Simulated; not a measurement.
**Geometry relaxation, with input and output: ThB6**

- system: ThB6 (7 atoms in the cell)
- method: DFT PBE, scalar-relativistic, plane waves, PAW, no spin polarisation

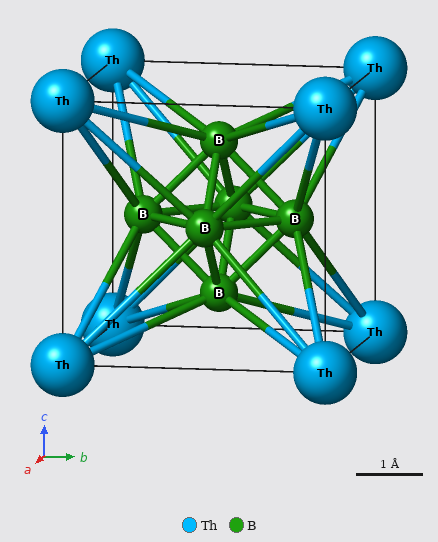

Fig. 1: The input geometry (ball-and-stick view of the cell of the calculation, seen slightly off an axis).

The input
```yaml
crystal:
  lattice:
    - [4.0930956571, 0.0, 0.0]
    - [0.0, 4.0930956571, 0.0]
    - [0.0, 0.0, 4.0930956571]
  atoms:
    - { symbol: Th, position: [0.0, 0.0, 0.0] }
    - { symbol: B, position: [0.2117, 0.5, 0.5] }
    - { symbol: B, position: [0.7883, 0.5, 0.5] }
    - { symbol: B, position: [0.5, 0.5, 0.2117] }
    - { symbol: B, position: [0.5, 0.5, 0.7883] }
    - { symbol: B, position: [0.5, 0.2117, 0.5] }
    - { symbol: B, position: [0.5, 0.7883, 0.5] }
basis:
  ecutwfc: 420
  ecutrho_ratio: 4
kpoints:
  mp_grid: { grid: [6, 6, 6] }
hamiltonian:
  xc: pbe
scf:
  occupations: { method: gaussian, width: 0.05 }
output:
  forces: true
  stress: true
  eigenvalues: true
relax:
  f_tol: 0.015
  max_steps: 40
```

Launch command:
```bash
dft run input.yaml --threads 8 --pin off --max-ram 12288MiB --backend cpu --events-out ev --progress --plain --runs-dir out
```

What the program printed
```
Warning: output.stress: scf.convergence.dr2_threshold = 1e-7 eV (the SCF's general default) is looser than the 7e-10 eV advised for a printed stress (1e-10 eV for each atom of the cell: 7). What an SCF threshold leaves in a stress goes as its square root, and in the free energy as the threshold itself, and one threshold admits the most on a small cell: of the crystals measured, under no hybrid functional and no lock of the moments, on runs that ended without the residual-converged pass, on stresses that held no estimate of that error, the worst erred by over 100 MPa in a component at 1e-7 eV an atom and by under 5 at 1e-10. Every solve of this run answers to scf.convergence.dr2_threshold, and the tensor of one is reported: a single SCF on the reported geometry and on this run's grids (its basis.xc_grid and basis.ecutrho_ratio typed), with scf.convergence.dr2_threshold at 7e-10 eV or tighter, prints it and tightens no other solve. Else set scf.convergence.dr2_threshold to 7e-10 eV or tighter. The threshold is an SCF's pass mark: one that does not reach it within its budget of iterations ends unconverged, or closes short of it on a stop that the run arms, and scf.convergence.dr2_threshold's page says what that costs each kind of run
Engine: dft, aarch64-unknown-linux-gnu
Pseudopotentials: kind: paw
Pseudopotential: Th, paw, valence charge 12, recommended cutoff 420 eV (normal), Th.paw
Pseudopotential: B, paw, valence charge 3, recommended cutoff 420 eV (normal), B.paw
Functional definition: PBE
  parameter kappa = 0.804
  parameter beta = 0.06672455060314922
  exchange = pbe_x(kappa = kappa, mu = beta*pi^2/3)
  correlation = pbe_c(beta = beta)
Crystal: 7 atoms, lattice volume = 68.573 Å³
Basis set: ecut = 420 eV, 1357 PW (Γ), exchange–correlation on 60×60×60 points (8 copies of the dense FFT grid, shifted against one another)
Bands: 22, of which v1, the nominal top of the filled ones, is band 15 counted from 1 (14 counted from 0)
Symmetry: 48 space group operations
Space group: Pm-3m (ITA 221), of the structure as read, at distance tolerance 4.1e-5 Å
k-points: 20 of 216
Non-local potential: Th, projectors of the file, l = 0: 3, l = 1: 2, l = 2: 2, l = 3: 3
Non-local potential: B, projectors of the file, l = 0: 2, l = 1: 2, l = 2: 1
PAW form: soft (Blöchl's): semilocal exchange-correlation on the pseudo side does not see the compensation charge
PAW one-centre angular grid: Th, 590 points (default); XC on 64 Gauss nodes
PAW one-centre angular grid: B, 110 points (default); XC on 64 Gauss nodes
Initial density: superposition of atomic densities (neutral atoms: chi_scale 0, normalization atom), corrected by the library's trained network
Initial wavefunctions: pseudopotential atomic-orbital guess
Functional: x = pbe(κ = 0.804, μ = 0.2195149727645171), c = pbe(β = 0.06672455060314922)
SCF iter   1: F=—  HF=-14171.811584 eV  |F-HF|=—  |Δ(HF+E_count)|=         —  Δρ=3.31e-3  dr2=4.48e-3  ethr=1.77e-3  ⟨swp⟩=5.7  Hψ=2177  notcnv=0  defer=2
preconditioner: auto → Resta (q_TF=auto, 2.377 Å⁻¹)  ε∞=5.5  [insulator: Δε(μ)=0.059 eV  Ē_g=11.135 eV  σ=0.050 eV  W_gap=0.56  n_scr=18 (ndim 8)  ℏωp=23.7 eV  f_vac=0.000  D(μ)=3.92/eV (n_scr^D=32)  ε∞_Penn≈5.5]
SCF iter   2: F=—  HF=-14171.812176 eV  |F-HF|=—  |Δ(HF+E_count)|=   5.92e-4  Δρ=1.82e-3  dr2=1.32e-3  ethr=1.49e-5  ⟨swp⟩=1.9  Hψ=799  notcnv=0  defer=6
SCF iter   3: F=—  HF=-14171.812488 eV  |F-HF|=—  |Δ(HF+E_count)|=   3.12e-4  Δρ=1.89e-4  dr2=3.96e-5  ethr=4.39e-6  ⟨swp⟩=2.9  Hψ=729  notcnv=0  defer=6
iter 4 did not close the SCF: its close was put off for the readings that it lacked (scf_convergence_deferred on its scf_iter line)
SCF iter   4: F=-14171.812486 eV  HF=-14171.812487 eV  |F-HF|=3.54e-7  |Δ(HF+E_count)|=   1.75e-6  Δρ=6.70e-5  dr2=2.86e-6  ethr=1.32e-7  ⟨swp⟩=2.7  Hψ=678  notcnv=0  defer=6
iter 5 did not close the SCF: its close was put off for the readings that it lacked (scf_convergence_deferred on its scf_iter line)
SCF iter   5: F=-14171.812487 eV  HF=-14171.812487 eV  |F-HF|=3.56e-8  |Δ(HF+E_count)|=   2.49e-7  Δρ=1.83e-5  dr2=1.34e-7  ethr=9.53e-9  ⟨swp⟩=2.7  Hψ=708  notcnv=0  defer=6
SCF iter   6: F=-14171.812487 eV  HF=-14171.812487 eV  |F-HF|=9.16e-9  |Δ(HF+E_count)|=   5.47e-8  Δρ=3.67e-6  dr2=1.70e-8  ethr=4.48e-10  ⟨swp⟩=5.5  Hψ=1770  notcnv=0
SCF 1 converged in 6 iterations: F = -14171.812487 eV  dr2 = 1.70e-8
  greatest PAW one-centre occupation: 0.977 electrons in one spin orbital (limit 2), on the Th atom at site 0 (counted from 0), in its partial waves of l = 0
relax step   1: F+E_penalty+E_count = -14171.81248683 eV  Δ(F+E_penalty+E_count) = +0.000e0 eV  max|allowed force component| = 4.073e0 eV/Å  Δτ_max = 0.0000 Å  (6 SCF iters, dr2 threshold 5.63e-6 eV, accepted)
Initial density: handed on by an earlier stage of this run
Initial wavefunctions: those handed on with the density
iter 1 solved again at ethr=5.50e-4 eV; its pass at ethr=3.10e-3 eV (dr2=1.65e-1 eV) is discarded
SCF iter   1: F=—  HF=-14172.368686 eV  |F-HF|=—  |Δ(HF+E_count)|=         —  Δρ=1.17e-2  dr2=1.64e-1  ethr=5.50e-4  ⟨swp⟩=1.0  Hψ=1689  notcnv=0  defer=27
preconditioner: auto → Resta (q_TF=auto, 2.377 Å⁻¹)  ε∞=5.6  [insulator: Δε(μ)=0.066 eV  Ē_g=11.006 eV  σ=0.050 eV  W_gap=0.59  n_scr=18 (ndim 8)  ℏωp=23.7 eV  f_vac=0.000  D(μ)=3.21/eV (n_scr^D=26)  ε∞_Penn≈5.6]
SCF iter   2: F=—  HF=-14172.322255 eV  |F-HF|=—  |Δ(HF+E_count)|=   4.64e-2  Δρ=5.10e-3  dr2=2.60e-2  ethr=5.47e-4  ⟨swp⟩=2.2  Hψ=674  notcnv=0  defer=27
preconditioner: auto → Kerker (q_TF=auto, 2.377 Å⁻¹)  [metal: Δε(μ)=0.044 eV  Ē_g=11.066 eV  σ=0.050 eV  W_gap=0.44  n_scr=18 (ndim 8)  ℏωp=23.7 eV  f_vac=0.000  D(μ)=3.95/eV (n_scr^D=32)]
SCF iter   3: F=—  HF=-14172.312759 eV  |F-HF|=—  |Δ(HF+E_count)|=   9.50e-3  Δρ=6.42e-4  dr2=4.20e-4  ethr=8.66e-5  ⟨swp⟩=2.0  Hψ=756  notcnv=0  defer=27
SCF iter   4: F=—  HF=-14172.312625 eV  |F-HF|=—  |Δ(HF+E_count)|=   1.34e-4  Δρ=1.67e-4  dr2=2.14e-5  ethr=1.40e-6  ⟨swp⟩=2.3  Hψ=645  notcnv=0  defer=27
SCF iter   5: F=-14172.312622 eV  HF=-14172.312622 eV  |F-HF|=8.07e-8  |Δ(HF+E_count)|=   3.40e-6  Δρ=3.05e-5  dr2=7.27e-7  ethr=7.12e-8  ⟨swp⟩=9.2  Hψ=2275  notcnv=0
SCF 2 converged in 5 iterations: F = -14172.312622 eV  dr2 = 7.27e-7
relax step   2: F+E_penalty+E_count = -14172.31262163 eV  Δ(F+E_penalty+E_count) = -5.001e-1 eV  max|allowed force component| = 2.295e0 eV/Å  Δτ_max = 0.0262 Å  (5 SCF iters, dr2 threshold 1.00e-4 eV, accepted)
iter 1 solved again at ethr=8.20e-4 eV; its pass at ethr=3.10e-3 eV (dr2=2.46e-1 eV) is discarded
SCF iter   1: F=—  HF=-14172.628239 eV  |F-HF|=—  |Δ(HF+E_count)|=         —  Δρ=1.48e-2  dr2=2.44e-1  ethr=8.20e-4  ⟨swp⟩=1.0  Hψ=1711  notcnv=0  defer=27
preconditioner: auto → Resta (q_TF=auto, 2.377 Å⁻¹)  ε∞=5.7  [insulator: Δε(μ)=0.152 eV  Ē_g=10.953 eV  σ=0.050 eV  W_gap=0.66  n_scr=18 (ndim 8)  ℏωp=23.7 eV  f_vac=0.000  D(μ)=1.88/eV (n_scr^D=18)  ε∞_Penn≈5.7]
SCF iter   2: F=—  HF=-14172.558471 eV  |F-HF|=—  |Δ(HF+E_count)|=   6.98e-2  Δρ=6.65e-3  dr2=4.28e-2  ethr=8.14e-4  ⟨swp⟩=2.4  Hψ=659  notcnv=0  defer=27
SCF iter   3: F=—  HF=-14172.542635 eV  |F-HF|=—  |Δ(HF+E_count)|=   1.58e-2  Δρ=6.44e-4  dr2=3.29e-4  ethr=1.43e-4  ⟨swp⟩=2.0  Hψ=759  notcnv=0  defer=27
SCF iter   4: F=—  HF=-14172.542550 eV  |F-HF|=—  |Δ(HF+E_count)|=   8.55e-5  Δρ=1.96e-4  dr2=2.25e-5  ethr=3.33e-7  ⟨swp⟩=8.8  Hψ=2702  notcnv=0
SCF iter   5: F=-14172.542549 eV  HF=-14172.542549 eV  |F-HF|=1.37e-7  |Δ(HF+E_count)|=   1.14e-6  Δρ=2.91e-5  dr2=4.50e-7  ethr=7.51e-8  ⟨swp⟩=5.3  Hψ=1741  notcnv=0
SCF 3 converged in 5 iterations: F = -14172.542549 eV  dr2 = 4.50e-7
relax step   3: F+E_penalty+E_count = -14172.54254868 eV  Δ(F+E_penalty+E_count) = -2.299e-1 eV  max|allowed force component| = 8.264e-2 eV/Å  Δτ_max = 0.0344 Å  (5 SCF iters, dr2 threshold 1.00e-4 eV, accepted)
SCF iter   1: F=—  HF=-14172.542926 eV  |F-HF|=—  |Δ(HF+E_count)|=         —  Δρ=5.00e-4  dr2=2.70e-4  ethr=9.53e-6  ⟨swp⟩=2.4  Hψ=945  notcnv=0
preconditioner: auto → Resta (q_TF=auto, 2.377 Å⁻¹)  ε∞=5.6  [insulator: Δε(μ)=0.143 eV  Ē_g=11.031 eV  σ=0.050 eV  W_gap=0.78  n_scr=18 (ndim 8)  ℏωp=23.7 eV  f_vac=0.000  D(μ)=2.39/eV (n_scr^D=18)  ε∞_Penn≈5.6]
SCF iter   2: F=—  HF=-14172.542860 eV  |F-HF|=—  |Δ(HF+E_count)|=   6.65e-5  Δρ=2.25e-4  dr2=4.71e-5  ethr=9.01e-7  ⟨swp⟩=2.0  Hψ=779  notcnv=0
SCF iter   3: F=-14172.542842 eV  HF=-14172.542842 eV  |F-HF|=2.87e-7  |Δ(HF+E_count)|=   1.78e-5  Δρ=2.18e-5  dr2=3.88e-7  ethr=1.42e-9  ⟨swp⟩=6.5  Hψ=2280  notcnv=0
SCF 4 converged in 3 iterations: F = -14172.542842 eV  dr2 = 3.88e-7
relax step   4: F+E_penalty+E_count = -14172.54284173 eV  Δ(F+E_penalty+E_count) = -2.931e-4 eV  max|allowed force component| = 9.267e-4 eV/Å  Δτ_max = 0.0012 Å  (3 SCF iters, dr2 threshold 4.27e-7 eV, accepted)
iter 1 solved again at ethr=1.30e-9 eV; its pass at ethr=3.10e-3 eV (dr2=3.89e-7 eV) is discarded
SCF iter   1: F=—  HF=-14172.542829 eV  |F-HF|=—  |Δ(HF+E_count)|=         —  Δρ=2.18e-5  dr2=3.90e-7  ethr=1.30e-9  ⟨swp⟩=1.0  Hψ=1360  notcnv=0
preconditioner: auto → Resta (q_TF=auto, 2.377 Å⁻¹)  ε∞=5.6  [insulator: Δε(μ)=0.143 eV  Ē_g=11.029 eV  σ=0.050 eV  W_gap=0.78  n_scr=18 (ndim 8)  ℏωp=23.7 eV  f_vac=0.000  D(μ)=2.38/eV (n_scr^D=18)  ε∞_Penn≈5.6]
SCF iter   2: F=-14172.542842 eV  HF=-14172.542842 eV  |F-HF|=2.86e-8  |Δ(HF+E_count)|=   1.25e-5  Δρ=9.61e-6  dr2=5.15e-8  ethr=3.33e-10  ⟨swp⟩=3.8  Hψ=1743  notcnv=0
SCF 5 converged in 2 iterations: F = -14172.542842 eV  dr2 = 5.15e-8
relax step   5: F+E_penalty+E_count = -14172.54284190 eV  Δ(F+E_penalty+E_count) = -1.657e-7 eV  max|allowed force component| = 4.479e-4 eV/Å  Δτ_max = 0.0000 Å  (2 SCF iters, accepted)
```

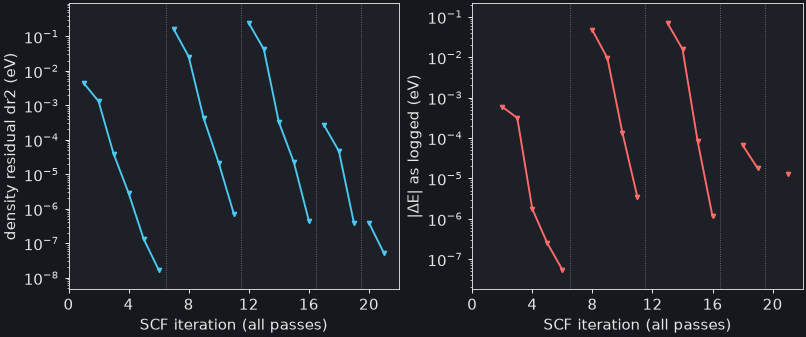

Fig. 2: Convergence of the self-consistent field: density residual dr2 and size of the energy change against the SCF iteration. The dotted lines part the SCF passes of the relaxation: geometry steps, rejected trials and re-solves on a re-selected basis. The 5 passes take 2 to 6 iterations each, 21 in all.

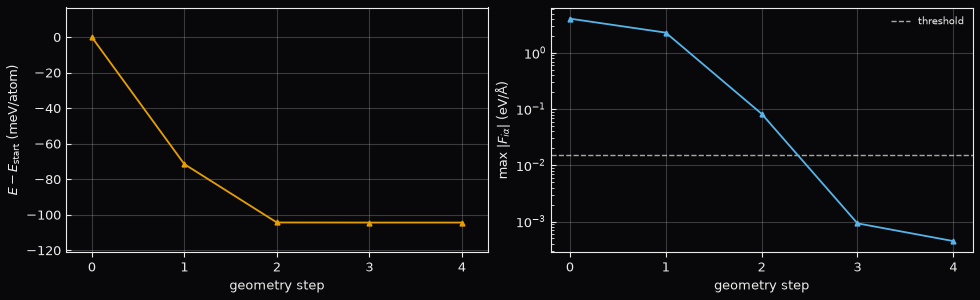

Fig. 3: Progress of the relaxation, step by step (the first geometry is step 0 here and step 1 in the log).

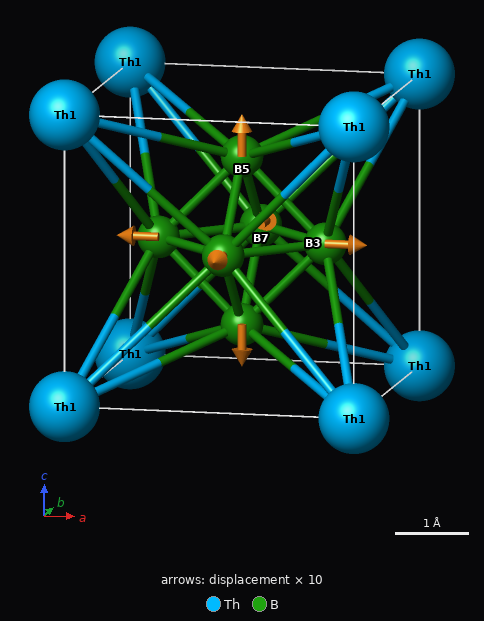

Fig. 4: The starting structure with the displacements as orange arrows, magnified 10 times (ball-and-stick view of the cell of the calculation, seen slightly off an axis). Over 4 geometry steps the energy falls by 104 meV per atom. The largest force component goes from 4.1 to 0.00045 eV/Å. The largest moves, 0.059 Å, are those of B2, B3, B4, B5, B6 and B7. Th stays in place. The lattice vectors keep their values. Among the contacts that change: B2–B3 1.733 → 1.614 Å, B2–B4 1.669 → 1.753 Å, Th1–B2 3.021 → 3.005 Å. The space group stays Pm-3m (No. 221). (Atoms are counted from 1 in the order of the input.)

```
SCF converged after 2 iterations
Free energy (F): -14172.542842 eV
Harris-Foulkes:  -14172.542842 eV  (|F-HF|=2.86e-8)
Internal energy: -14172.539871 eV  (E = F + TS)
E sigma→0 (E₀):  -14172.541357 eV
Entropy (-TS):   -0.002971 eV (-0.424 meV/atom)
Fermi energy:    14.367249 eV
--- Per-component energies (eV) ---
  E_band       = 93.087735
  E_kinetic    = 533.815814
  E_local      = -393.287217  (includes V_loc(G=0)·N_el)
  E_nonlocal   = 230.745140
  E_hartree    = 99.707041
  E_xc         = -585.859632
  E_vxc        = -412.020637  (∫ρ·V_xc dr)
  E_paw        = -12522.980602  (= ΣΔE_a)
  E_vpaw       = -65.580305  (= ΣTr[D̂ρ^β])
  E_aug_tail   = -0.000015  (compensation charges beyond the density's cutoff)
  E_ewald      = -1534.680401
  E_smearing   = -0.002971  (= −TS)
  E_closure    = -0.000000  (closes the sum)
  Σ components = -14172.542842   (vs F -14172.542842, Δ=0.00e0)
--- Forces (eV/Å), atoms counted from 1 ---
  atom   1  Th    -0.00000000     0.00000000     0.00000000
  atom   2  B      0.00044786     0.00000000     0.00000000
  atom   3  B     -0.00044786    -0.00000000    -0.00000000
  atom   4  B     -0.00000000    -0.00000000     0.00044786
  atom   5  B     -0.00000000    -0.00000000    -0.00044786
  atom   6  B     -0.00000000     0.00044786     0.00000000
  atom   7  B      0.00000000    -0.00044786     0.00000000
  max |Σ_I F_I| component: 2.60e-17 eV/Å
--- Stress (GPa, compression-positive) ---
        2.358087       0.000000       0.000000
        0.000000       2.358087       0.000000
        0.000000      -0.000000       2.358087
  P = ⅓ Tr σ = 2.3581 GPa (23.581 kbar)
--- Band table (eV; the first three rows and the last of 20) ---
  k-point 0: bands = ["-25.6193", "-3.6337", "-3.6337", "-3.6337", "-1.8395", "5.6628", "6.3885", "6.3885", "6.3885", "6.6883", "6.6883", "12.0404", "12.0404", "12.0404", "13.6062", "13.6062", "13.6062", "15.3782", "15.3782", "16.1537", "16.5958", "16.5958"]
  k-point 1: bands = ["-25.6152", "-3.9159", "-3.6084", "-3.6084", "-1.5324", "4.5892", "6.3447", "6.3447", "6.4171", "6.8013", "8.1602", "11.2834", "11.2834", "12.1030", "12.6500", "14.5577", "14.5577", "15.4638", "16.1184", "16.2037", "16.6493", "16.6493"]
  k-point 2: bands = ["-25.6071", "-4.3414", "-3.5566", "-3.5566", "-1.0028", "3.4048", "6.2386", "6.2386", "6.8880", "7.0672", "9.8238", "10.5714", "10.5714", "11.4787", "12.2363", "15.4207", "15.4207", "15.4621", "16.3736", "16.6008", "16.6008", "16.6480"]
  k-point 19: bands = ["-25.5714", "-4.0009", "-4.0009", "-4.0009", "-0.8557", "3.6476", "3.6476", "3.6476", "9.2951", "9.2951", "9.2951", "11.5450", "11.5450", "11.5450", "15.4244", "15.9292", "15.9292", "15.9292", "16.0050", "16.0050", "16.0050", "18.2591"]
--- Relaxed structure (5 steps of the walk, 5 accepted, 0 SCFs on fresh bases) ---
  F+E_penalty+E_count = -14172.54284190 eV   max|allowed force component| = 4.479e-4 eV/Å
  atoms:
    - { symbol: Th, position: [3.6327170462588346e-19, -4.843622728345124e-19, -3.5827603581228826e-33] }
    - { symbol: B, position: [0.19718067747194626, 0.5, 0.5] }
    - { symbol: B, position: [0.8028193225280539, 0.5, 0.5] }
    - { symbol: B, position: [0.5, 0.5, 0.19718067747194626] }
    - { symbol: B, position: [0.5, 0.5, 0.8028193225280539] }
    - { symbol: B, position: [0.5, 0.1971806774719463, 0.5] }
    - { symbol: B, position: [0.5, 0.8028193225280539, 0.5] }
```

Trajectory as extended XYZ (Å, eV, eV/Å), 5 frames, from step=1 to step=5
```
7
Lattice="4.0931 0.0000 0.0000 0.0000 4.0931 0.0000 0.0000 0.0000 4.0931" Properties=species:S:1:pos:R:3:forces:R:3 step=1 energy=-14171.81249
Th    0.0000    0.0000    0.0000    0.0000   0.0000   0.0000
B     0.8665    2.0465    2.0465   -4.0730   0.0000   0.0000
B     3.2266    2.0465    2.0465    4.0730   0.0000   0.0000
B     2.0465    2.0465    0.8665    0.0000   0.0000  -4.0730
B     2.0465    2.0465    3.2266    0.0000   0.0000   4.0730
B     2.0465    0.8665    2.0465    0.0000  -4.0730   0.0000
B     2.0465    3.2266    2.0465    0.0000   4.0730   0.0000
7
Lattice="4.0931 0.0000 0.0000 0.0000 4.0931 0.0000 0.0000 0.0000 4.0931" Properties=species:S:1:pos:R:3:forces:R:3 step=2 energy=-14172.31262
Th    0.0000    0.0000    0.0000    0.0000   0.0000   0.0000
B     0.8403    2.0465    2.0465   -2.2952   0.0000   0.0000
B     3.2528    2.0465    2.0465    2.2952   0.0000   0.0000
B     2.0465    2.0465    0.8403    0.0000   0.0000  -2.2952
B     2.0465    2.0465    3.2528    0.0000   0.0000   2.2952
B     2.0465    0.8403    2.0465    0.0000  -2.2952   0.0000
B     2.0465    3.2528    2.0465    0.0000   2.2952   0.0000
7
Lattice="4.0931 0.0000 0.0000 0.0000 4.0931 0.0000 0.0000 0.0000 4.0931" Properties=species:S:1:pos:R:3:forces:R:3 step=3 energy=-14172.54255
Th    0.0000    0.0000    0.0000    0.0000   0.0000   0.0000
B     0.8059    2.0465    2.0465    0.0826   0.0000   0.0000
B     3.2872    2.0465    2.0465   -0.0826   0.0000   0.0000
B     2.0465    2.0465    0.8059    0.0000   0.0000   0.0826
B     2.0465    2.0465    3.2872    0.0000   0.0000  -0.0826
B     2.0465    0.8059    2.0465    0.0000   0.0826   0.0000
B     2.0465    3.2872    2.0465    0.0000  -0.0826   0.0000
7
Lattice="4.0931 0.0000 0.0000 0.0000 4.0931 0.0000 0.0000 0.0000 4.0931" Properties=species:S:1:pos:R:3:forces:R:3 step=4 energy=-14172.54284
Th    0.0000    0.0000    0.0000    0.0000   0.0000   0.0000
B     0.8071    2.0465    2.0465    0.0009   0.0000   0.0000
B     3.2860    2.0465    2.0465   -0.0009   0.0000   0.0000
B     2.0465    2.0465    0.8071    0.0000   0.0000   0.0009
B     2.0465    2.0465    3.2860    0.0000   0.0000  -0.0009
B     2.0465    0.8071    2.0465    0.0000   0.0009   0.0000
B     2.0465    3.2860    2.0465    0.0000  -0.0009   0.0000
7
Lattice="4.0931 0.0000 0.0000 0.0000 4.0931 0.0000 0.0000 0.0000 4.0931" Properties=species:S:1:pos:R:3:forces:R:3 step=5 energy=-14172.54284
Th    0.0000    0.0000    0.0000    0.0000   0.0000   0.0000
B     0.8071    2.0465    2.0465    0.0004   0.0000   0.0000
B     3.2860    2.0465    2.0465   -0.0004   0.0000   0.0000
B     2.0465    2.0465    0.8071    0.0000   0.0000   0.0004
B     2.0465    2.0465    3.2860    0.0000   0.0000  -0.0004
B     2.0465    0.8071    2.0465    0.0000   0.0004   0.0000
B     2.0465    3.2860    2.0465    0.0000  -0.0004   0.0000
```

Results in brief

```json
{"quantity": "outcome", "value": "converged"}
{"quantity": "space group (tolerance 0.01 Å)", "value": "Pm-3m (221)"}
{"quantity": "electrons treated", "value": "30"}
{"quantity": "free energy", "value": "−14172.5428 eV"}
{"quantity": "Fermi energy", "value": "14.367 eV"}
{"quantity": "gap on the k-point mesh", "value": "none (metallic)"}
{"quantity": "pressure", "value": "2.36 GPa"}
{"quantity": "final volume", "value": "68.57 Å³"}
{"quantity": "largest force (length of the vector) at the end", "value": "under 0.001 eV/Å"}
{"quantity": "final cell", "value": "a = 4.093 Å, b = 4.093 Å, c = 4.093 Å, α = 90.00°, β = 90.00°, γ = 90.00°"}
{"quantity": "hardware", "value": "8 threads of Arm Neoverse V1, 24 GiB of memory available, shared host"}
{"quantity": "wall time", "value": "2 s (CPU time 12 s)"}
{"quantity": "peak memory", "value": "0.43 GiB"}
```

Warnings of the run: the SCF threshold is looser than advised for the printed stress. Spin–orbit coupling is left out, which matters for Th.
